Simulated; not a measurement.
# Emission and its phonon sideband, S = 47.3

A model of a colour centre with displaced harmonic modes; the modes are chosen for illustration and stand for no material. The left panel shows two vibrations and how strongly an electronic transition excites each, the right one the spectrum that follows at 200 K. The transition without any vibration lies at 6.530 eV (dashed).

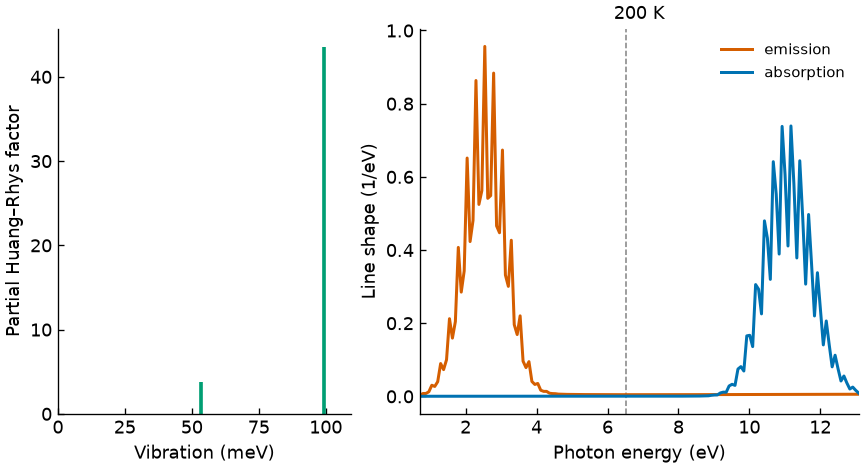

The Huang–Rhys factors add up to 47.32, the mean number of quanta that the transition leaves behind at low temperature. The mode at 99.4 meV carries the largest part of the relaxation energy, which is 4.53 eV in all. At absolute zero the zero-phonon line has a share exp(−47.32) = 2.8 × 10⁻²¹ of the line shape, before the factor of the photon energy that emission and absorption add, so the spectrum is all sideband. Emission peaks at 2.540 eV and absorption at 11.172 eV, on either side of the zero-phonon line.

Unless a measurement is named, the values are calculated.

The run (sum-sidebands (post-processing)) took 1.8 s on 1 thread of Arm Neoverse N1, shared host.
